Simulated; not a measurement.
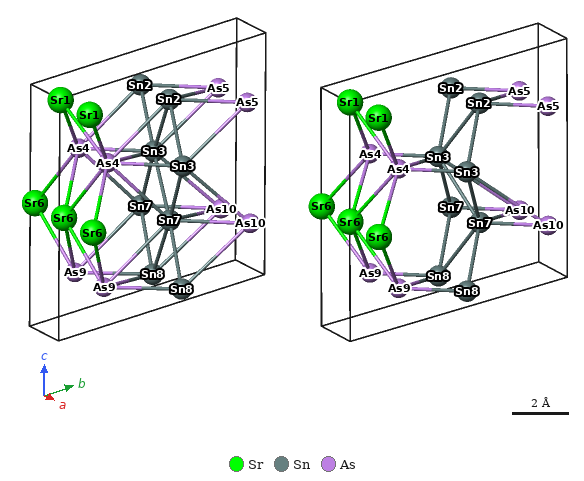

Two geometries of solid SrSn$_{2}$As$_{2}$ (built on the BaCu2S2-139 type type), drawn at one scale. One is the start of a relaxation, the other its converged end. The picture is a ball-and-stick view of the cell of the calculation, reduced to other axes, repeated 2 × 1 × 1 with one cell outlined, seen slightly off an axis. Lengths and directions refer to the drawn axes.

All numbers below come from DFT, PBEsol, plane waves, PAW. (plane-wave cutoff 420 eV; k-point mesh 6 × 6 × 6; occupations fermi dirac; smearing width 0.05 eV; no spin polarisation; cell and atoms relaxed; force threshold 0.01 eV/Å; at most 120 steps)

**Which of the two is the end point?**

The right one is the relaxed one. Case: shaken. The energy falls by 0.556 eV per cell of the calculation in 8 accepted moves (10 points after the start). Largest force component: 2.6 eV/Å at the start, 0.003 eV/Å at the end. The pressure goes from 0.61 to 0.02 GPa. The line search rejected the trial step at point 4 of the run. The SCF was repeated once at an unchanged geometry on a basis and grid sized afresh for the cell, which shifted the energy by 0.6 meV per cell of the calculation at most. The largest moves relative to the cell, 0.52 Å, are those of Sn2 and Sn7. Sn2 goes roughly along [0 3 −1]. Largest moves by element: Sn 0.52 Å, Sr 0.18 Å, As 0.13 Å. The drawn cell changes at constant volume: a 4.335 → 4.144 Å (−4.4 %), b 7.769 → 8.124 Å (+4.6 %), c 8.751 → 8.624 Å (−1.5 %), α 71.4° → 73.3°, β 88.7° → 90.0°, γ 74.2° → 75.2°. Among the contacts that change: Sn2–As4 3.201 → 3.759 Å, Sn3–As5 3.250 → 3.760 Å, As4–Sn7 3.168 → 3.634 Å, Sn7–As10 3.328 → 2.883 Å. Bond angles that change, for instance: Sn2–Sn3–Sn7 178.3° → 143.0°, Sn2–Sn8–Sn7 177.3° → 143.0°, Sn2–Sn3–As4 119.7° → 135.5°. The space group (tolerance 0.01 Å) goes from P1 (No. 1) to C2/m (No. 12).

The PBEsol relaxation behind this (10 atoms in its input) needed 19 min (wall time) on 2 threads of Arm Neoverse V2, with a peak memory of 1.8 GiB. Launch command: `dft run input.yaml --threads 2 --pin off --max-ram 2211MiB --backend cpu --events-out ev --progress --plain --runs-dir out`. The host was shared, so the time is rough. The program was a development build.
